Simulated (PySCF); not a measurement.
**CH$_{8}$N$_{2}$O$_{2}$Si: density, localisation and related maps**

```xyz
14

C     1.7544    1.2465   -0.4035
O     0.3988    1.1108   -0.0777
Si   -0.3880   -0.2706    0.2568
N    -1.9831    0.1079    0.8138
N    -0.4107   -1.2831   -1.1488
O     0.4121   -1.0415    1.4499
H     2.3808    0.8482    0.3960
H     1.9839    0.7132   -1.3282
H     1.9573    2.3104   -0.5335
H    -2.5939    0.5718    0.1616
H    -2.0457    0.5819    1.7008
H    -0.6704   -0.8495   -2.0193
H    -0.8656   -2.1784   -1.0791
H     0.0694   -1.8682    1.7740
```

Geometry: GFN2-xTB.

All numbers below come from PySCF, PBE0/def2-SVPD, SCF density, gas phase.

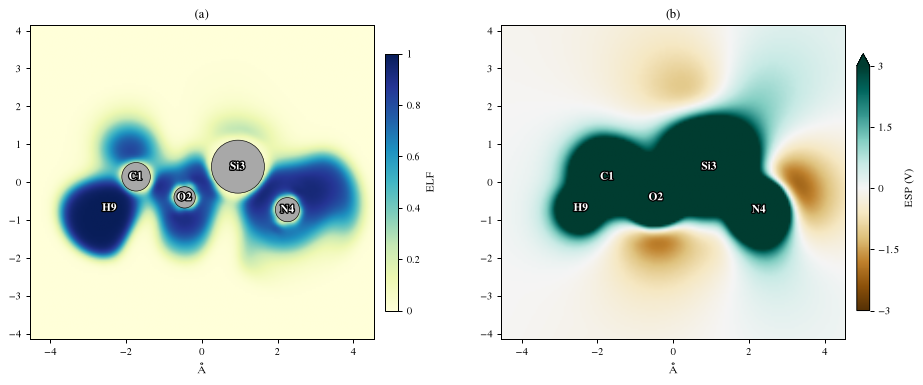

Figure 1. (a) electron localisation function; (b) molecular electrostatic potential on the plane of atoms O2, Si3 and N4. Grey discs cover the atomic cores in the ELF map.

Q: Interpret the plot.

A: The section cuts through C, O, Si, N and H sites.
C–O (1.40 Å): the ELF peaks at about 0.90 between the atoms: a polar covalent bond.
Si–O (1.62 Å): the ELF peaks at about 0.85 between the atoms, as expected for a short, strongly polar bond.
Si–N (1.73 Å): the ELF peaks at about 0.95 between the atoms; a polar covalent bond.
C–H (1.09 Å): the ELF climbs to about 1 towards the hydrogen, as it does in any bond to H; an ordinary covalent bond to hydrogen.
The ELF also peaks beside O2 and N4, away from the bonds: lone-pair regions.
In this plane, outside the dense part of the molecule, the potential is most negative (−2.1 V) near N4.

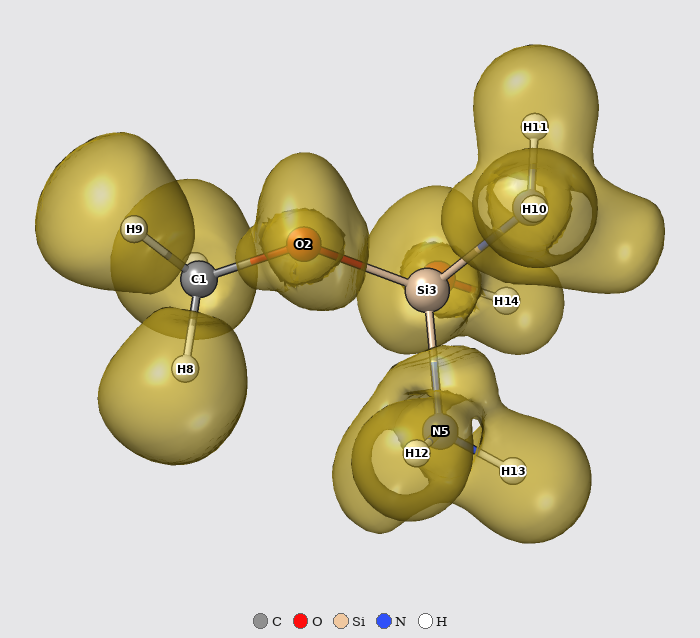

Figure 2. Isosurface of the electron localisation function at 0.75 (yellow), seen across its widest extent. Core shells and regions of very low density are left out.

Q: What do the ELF domains correspond to?

A: The ELF exceeds this value in three regions around hydrogen nuclei, one region on O in which the atom's valence shell and bonds are merged, two joined regions spread over several atoms (H, N), in which their bonds and any lone pairs are merged and one joined region spread over several atoms (H, O), in which their bonds and any lone pairs are merged.

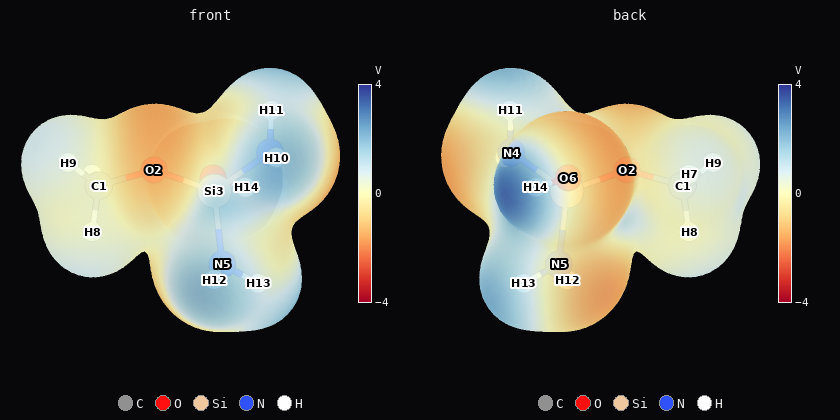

Figure 3. The molecular electrostatic potential painted on the density surface at 0.004 e/bohr³, seen from the front and from behind; the colour scale runs from red (negative) to blue (positive).

Q: Which sites attract a positive test charge, and which a negative one?

A: A positive charge is drawn to the negative regions and a negative charge to the positive ones. The most negative region (about −1.7 V, or −39 kcal/mol for a unit charge) lies over N4, N5 and O6, the most positive (about +3.2 V, or +74 kcal/mol for a unit charge) over H14.

Time and hardware: the TDDFT PBE0/def2-SVPD run behind this (14 atoms in its input) needed 57 s of wall time on one thread of Arm Neoverse N1, with a peak memory of 0.73 GiB. The host was shared, so the time is rough.
